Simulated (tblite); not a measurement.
**Geometry relaxation, with input and output: C6H15O2PSi (part 1 of 2)**

System: C6H15O2PSi.
Method: GFN2-xTB geometry optimisation, gas phase (tblite 0.8.0).

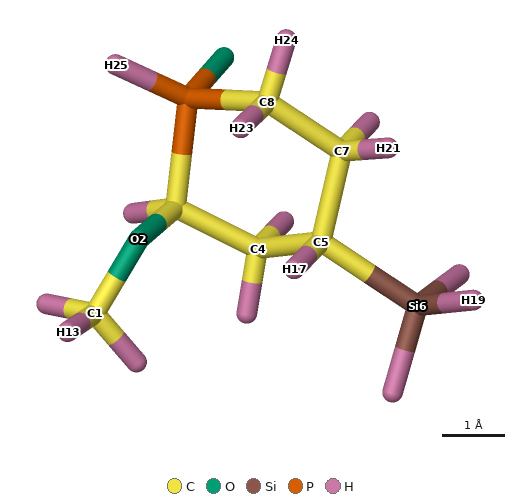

**Figure 1.** The input geometry (stick view, seen on its broad side; atoms are numbered from 1 in the order of the input).

**Input**
```
{"job": {"kind": "relax", "xc": "GFN2-xTB", "basis": "xTB"}, "charge": 0, "multiplicity": 1}
C      2.703700    -0.915800    -1.035700
O      1.765500     0.156300    -0.861900
C      1.347600     0.285600     0.509500
C      0.212500    -0.679700     0.846400
C     -1.032300    -0.543100    -0.050100
Si    -2.328200    -1.926400     0.273400
C     -1.658900     0.871200     0.039900
C     -0.688000     1.973300    -0.373500
P      0.804200     2.028700     0.656400
O      0.381600     2.297100     2.090600
H      2.232100    -1.877800    -0.800400
H      3.582700    -0.760900    -0.417800
H      2.992600    -0.923500    -2.075400
H      2.193100     0.162100     1.183500
H      0.593500    -1.703600     0.785300
H     -0.081400    -0.531000     1.913900
H     -0.718000    -0.698600    -1.094500
H     -2.823400    -1.820600     1.669300
H     -3.452600    -1.782500    -0.672000
H     -1.669300    -3.246400     0.091100
H     -2.555200     0.936500    -0.587900
H     -1.991800     1.056800     1.074700
H     -0.384600     1.835000    -1.408000
H     -1.195900     2.936100    -0.314100
H      1.759700     2.895300     0.080900
```

The first line tells a small driver script what to run in tblite; the rest is the geometry in Å.

Run as:
```bash
OMP_NUM_THREADS=1 python <driver script> task.json out
```

**What the program printed**
```
step      E/eV     max force
  0    -895.73739    3.758
  1    -895.89417    2.432
  2    -895.96152    0.767
  3    -896.00147    0.690
  4    -896.05232    0.713
  5    -896.06635    0.361
  6    -896.07746    0.189
  7    -896.08295    0.283
  8    -896.08877    0.205
  9    -896.09207    0.118
 10    -896.09517    0.130
 11    -896.09763    0.184
 12    -896.09972    0.153
 13    -896.10152    0.075
 14    -896.10322    0.118
 15    -896.10460    0.101
 16    -896.10554    0.072
 17    -896.10618    0.059
 18    -896.10676    0.075
 19    -896.10738    0.085
 20    -896.10797    0.060
 21    -896.10839    0.041
 22    -896.10864    0.030
 23    -896.10884    0.029
 24    -896.10902    0.030
 25    -896.10920    0.029
 26    -896.10935    0.023
 27    -896.10947    0.025
 28    -896.10960    0.023
 29    -896.10974    0.031
 30    -896.10988    0.028
 31    -896.10999    0.023
 32    -896.11008    0.023
 33    -896.11018    0.024
 34    -896.11032    0.029
 35    -896.11047    0.032
 36    -896.11063    0.026
 37    -896.11075    0.025
 38    -896.11086    0.023
 39    -896.11096    0.027
 40    -896.11109    0.028
 41    -896.11122    0.024
 42    -896.11135    0.024
 43    -896.11145    0.025
 44    -896.11155    0.025
 45    -896.11165    0.021
 46    -896.11176    0.023
 47    -896.11185    0.019
 48    -896.11192    0.020
 49    -896.11197    0.016
 50    -896.11202    0.018
 51    -896.11205    0.013
 52    -896.11209    0.013
 53    -896.11213    0.016
 54    -896.11218    0.020
 55    -896.11222    0.020
 56    -896.11227    0.013
 57    -896.11231    0.016
 58    -896.11237    0.017
 59    -896.11243    0.021
 60    -896.11251    0.022
 61    -896.11259    0.024
 62    -896.11269    0.030
 63    -896.11281    0.033
 64    -896.11295    0.026
 65    -896.11309    0.022
 66    -896.11321    0.021
 67    -896.11331    0.022
 68    -896.11342    0.026
 69    -896.11353    0.025
 70    -896.11366    0.025
 71    -896.11381    0.026
 72    -896.11396    0.024
 73    -896.11411    0.024
 74    -896.11422    0.022
 75    -896.11425    0.023
 76    -896.11433    0.015
 77    -896.11437    0.012
 78    -896.11443    0.008
```

**Trajectory as extended XYZ (Å, eV, eV/Å), 9 of the 79 frames kept, from step=0 to step=78**
```
25
Properties=species:S:1:pos:R:3:forces:R:3 step=0 energy=-895.73739
C     2.7037   -0.9158   -1.0357   -0.8430   0.3560   0.0160
O     1.7655    0.1563   -0.8619    0.6720  -0.6320   0.5800
C     1.3476    0.2856    0.5095    0.1690   0.1270  -1.2890
C     0.2125   -0.6797    0.8464   -0.5770   0.0640   0.7860
C    -1.0323   -0.5431   -0.0501   -0.0910   0.2580  -0.2000
Si   -2.3282   -1.9264    0.2734    0.0340  -0.0360   0.3870
C    -1.6589    0.8712    0.0399    0.2500  -0.4420   0.5870
C    -0.6880    1.9733   -0.3735   -0.1370   0.3230  -0.9090
P     0.8042    2.0287    0.6564   -1.9930  -0.0470   3.1860
O     0.3816    2.2971    2.0906    1.2510  -0.0230  -2.2050
H     2.2321   -1.8778   -0.8004    0.1250   0.0740   0.0590
H     3.5827   -0.7609   -0.4178    0.1590  -0.0050   0.1880
H     2.9926   -0.9235   -2.0754    0.0270   0.1140  -0.3080
H     2.1931    0.1621    1.1835    0.2520  -0.2750   0.2190
H     0.5935   -1.7036    0.7853   -0.0010   0.0230  -0.0760
H    -0.0814   -0.5310    1.9139    0.2000   0.1130  -0.6550
H    -0.7180   -0.6986   -1.0945    0.1630   0.2020   0.1090
H    -2.8234   -1.8206    1.6693    0.1150  -0.0340  -0.3690
H    -3.4526   -1.7825   -0.6720    0.2210  -0.0120   0.1330
H    -1.6693   -3.2464    0.0911   -0.1650   0.3300   0.0130
H    -2.5552    0.9365   -0.5879    0.1740  -0.0930  -0.0270
H    -1.9918    1.0568    1.0747    0.2140  -0.0700  -0.2050
H    -0.3846    1.8350   -1.4080    0.0250  -0.1040  -0.2410
H    -1.1959    2.9361   -0.3141    0.0060   0.1720   0.1150
H     1.7597    2.8953    0.0809   -0.2500  -0.3840   0.1060
25
Properties=species:S:1:pos:R:3:forces:R:3 step=10 energy=-896.09517
C     2.6959   -0.9099   -1.0366    0.0340  -0.0340  -0.0260
O     1.7944    0.1527   -0.8445    0.0330   0.0080  -0.0050
C     1.3440    0.2699    0.4851    0.0030  -0.0180   0.0500
C     0.2013   -0.6839    0.8472   -0.0270   0.0210  -0.0110
C    -1.0168   -0.5247   -0.0678   -0.0340  -0.0630  -0.0070
Si   -2.3044   -1.8981    0.2917   -0.0200  -0.0290  -0.0380
C    -1.6537    0.8643    0.0386    0.0110  -0.0490   0.0350
C    -0.7187    1.9867   -0.4095   -0.0660  -0.0040  -0.0620
P     0.7116    1.9814    0.7192   -0.0190   0.0560   0.0520
O     0.4377    2.3394    2.1161   -0.0040  -0.0780  -0.1040
H     2.2453   -1.8801   -0.8009   -0.0260   0.0090  -0.0160
H     3.5923   -0.7834   -0.4162   -0.0080   0.0170  -0.0150
H     2.9779   -0.8968   -2.0874   -0.0010   0.0350  -0.0150
H     2.1809    0.1181    1.1872    0.0300  -0.0200   0.0530
H     0.5665   -1.7150    0.7907   -0.0590   0.0290   0.0670
H    -0.0685   -0.4727    1.8858   -0.0390  -0.0150  -0.0150
H    -0.6659   -0.6506   -1.1006    0.0230   0.0350   0.0210
H    -2.8131   -1.8103    1.6623    0.0620   0.0500  -0.0470
H    -3.4165   -1.7702   -0.6552    0.0410   0.0390   0.0240
H    -1.6729   -3.2077    0.0930    0.0200   0.0510   0.0160
H    -2.5609    0.8888   -0.5755    0.0310   0.0120   0.0810
H    -1.9385    1.0571    1.0769   -0.0320  -0.0370   0.0130
H    -0.3849    1.8335   -1.4337    0.0710  -0.0360  -0.0440
H    -1.2168    2.9557   -0.3425   -0.0410   0.0460   0.0300
H     1.6729    2.7798    0.1002    0.0180  -0.0260  -0.0390
25
Properties=species:S:1:pos:R:3:forces:R:3 step=20 energy=-896.10797
C     2.6996   -0.9071   -1.0442   -0.0010  -0.0160  -0.0080
O     1.8041    0.1557   -0.8305   -0.0270   0.0050   0.0180
C     1.3442    0.2575    0.4978   -0.0190   0.0350   0.0430
C     0.1905   -0.6844    0.8565    0.0040   0.0090  -0.0060
C    -1.0115   -0.5245   -0.0766    0.0060  -0.0400  -0.0100
Si   -2.2944   -1.8938    0.2749   -0.0160  -0.0140  -0.0140
C    -1.6554    0.8572    0.0467    0.0090  -0.0260   0.0080
C    -0.7279    1.9777   -0.4168    0.0100   0.0110  -0.0050
P     0.7050    1.9690    0.7111    0.0080   0.0460   0.0370
O     0.4260    2.3273    2.1058    0.0060   0.0060  -0.0360
H     2.2410   -1.8753   -0.8227   -0.0140  -0.0390  -0.0090
H     3.5991   -0.7938   -0.4279    0.0150   0.0050   0.0140
H     2.9749   -0.8742   -2.0959    0.0080   0.0170  -0.0300
H     2.1737    0.1078    1.2106    0.0130  -0.0130   0.0010
H     0.5419   -1.7205    0.8322   -0.0130   0.0100   0.0190
H    -0.1019   -0.4535    1.8857    0.0170   0.0040  -0.0280
H    -0.6448   -0.6306   -1.1047    0.0110   0.0010  -0.0050
H    -2.7752   -1.7703    1.6494   -0.0030   0.0050   0.0120
H    -3.4089   -1.7427   -0.6615    0.0100  -0.0150  -0.0030
H    -1.6503   -3.1970    0.0961   -0.0120  -0.0020  -0.0140
H    -2.5755    0.8848   -0.5442   -0.0050  -0.0010   0.0070
H    -1.9253    1.0378    1.0915    0.0080   0.0120   0.0050
H    -0.3845    1.8177   -1.4384   -0.0150  -0.0250  -0.0130
H    -1.2278    2.9465   -0.3504    0.0040   0.0310   0.0090
H     1.6724    2.7530    0.0792   -0.0040  -0.0060   0.0090
25
Properties=species:S:1:pos:R:3:forces:R:3 step=29 energy=-896.10974
C     2.6955   -0.9084   -1.0469    0.0000   0.0060  -0.0070
O     1.8005    0.1535   -0.8241   -0.0160   0.0050   0.0170
C     1.3445    0.2573    0.5057   -0.0160   0.0210   0.0170
C     0.1886   -0.6825    0.8615    0.0050   0.0010   0.0080
C    -1.0082   -0.5273   -0.0790    0.0050  -0.0110   0.0120
Si   -2.2934   -1.8960    0.2692    0.0000  -0.0040  -0.0040
C    -1.6520    0.8545    0.0504    0.0010  -0.0090   0.0030
C    -0.7271    1.9755   -0.4187    0.0130  -0.0030   0.0010
P     0.7070    1.9727    0.7100    0.0000   0.0100  -0.0090
O     0.4223    2.3436    2.0998    0.0060  -0.0040  -0.0040
H     2.2391   -1.8819   -0.8399   -0.0180   0.0010  -0.0020
H     3.5943   -0.7999   -0.4286    0.0100  -0.0080   0.0150
H     2.9719   -0.8589   -2.0979    0.0130   0.0000  -0.0270
H     2.1744    0.1033    1.2180   -0.0030   0.0020  -0.0130
H     0.5392   -1.7187    0.8497   -0.0020   0.0000   0.0050
H    -0.1104   -0.4429    1.8862    0.0060   0.0000  -0.0030
H    -0.6364   -0.6304   -1.1059    0.0000   0.0050   0.0120
H    -2.7692   -1.7625    1.6456   -0.0060  -0.0110  -0.0090
H    -3.4064   -1.7493   -0.6693    0.0030  -0.0010  -0.0010
H    -1.6558   -3.2019    0.0864   -0.0030   0.0010   0.0000
H    -2.5771    0.8826   -0.5323   -0.0060   0.0060  -0.0050
H    -1.9138    1.0343    1.0974    0.0050   0.0050   0.0060
H    -0.3931    1.8065   -1.4419    0.0100   0.0130  -0.0020
H    -1.2228    2.9476   -0.3508    0.0000  -0.0100  -0.0070
H     1.6773    2.7533    0.0791   -0.0050  -0.0120  -0.0050
25
Properties=species:S:1:pos:R:3:forces:R:3 step=39 energy=-896.11096
C     2.6853   -0.9048   -1.0518   -0.0010   0.0000  -0.0020
O     1.7938    0.1585   -0.8194   -0.0030  -0.0080   0.0230
C     1.3426    0.2593    0.5129   -0.0050   0.0120   0.0110
C     0.1883   -0.6806    0.8752    0.0110  -0.0020  -0.0020
C    -1.0054   -0.5313   -0.0705    0.0110   0.0100   0.0050
Si   -2.2934   -1.9033    0.2613    0.0110   0.0110   0.0070
C    -1.6462    0.8526    0.0551   -0.0040   0.0020   0.0010
C    -0.7225    1.9725   -0.4225   -0.0060  -0.0040   0.0050
P     0.7099    1.9770    0.7080   -0.0080   0.0040  -0.0260
O     0.4264    2.3625    2.0938    0.0060  -0.0030   0.0060
H     2.2188   -1.8782   -0.8668   -0.0070   0.0000  -0.0040
H     3.5792   -0.8144   -0.4228   -0.0090  -0.0030   0.0150
H     2.9750   -0.8390   -2.0987   -0.0040   0.0020  -0.0150
H     2.1767    0.1068    1.2203   -0.0040  -0.0020  -0.0060
H     0.5407   -1.7160    0.8723    0.0000  -0.0090  -0.0040
H    -0.1118   -0.4345    1.8983    0.0030   0.0040  -0.0130
H    -0.6254   -0.6309   -1.0945   -0.0060  -0.0110  -0.0010
H    -2.7788   -1.7772    1.6350   -0.0040  -0.0090  -0.0060
H    -3.4019   -1.7555   -0.6823    0.0070   0.0100  -0.0040
H    -1.6612   -3.2116    0.0756    0.0090   0.0120   0.0010
H    -2.5755    0.8825   -0.5209   -0.0010  -0.0060  -0.0060
H    -1.8990    1.0390    1.1034   -0.0080  -0.0020   0.0010
H    -0.3857    1.8039   -1.4453   -0.0070  -0.0090   0.0130
H    -1.2235    2.9422   -0.3588    0.0120  -0.0050  -0.0030
H     1.6827    2.7448    0.0668    0.0050   0.0040   0.0010
```

Time and hardware: the GFN2-xTB geometry optimisation behind this (25 atoms in its input) took 1.4 s of wall time on one thread of Arm Neoverse N1, with a peak memory of 0.18 GiB. The host was shared with other jobs, which can slow a run.
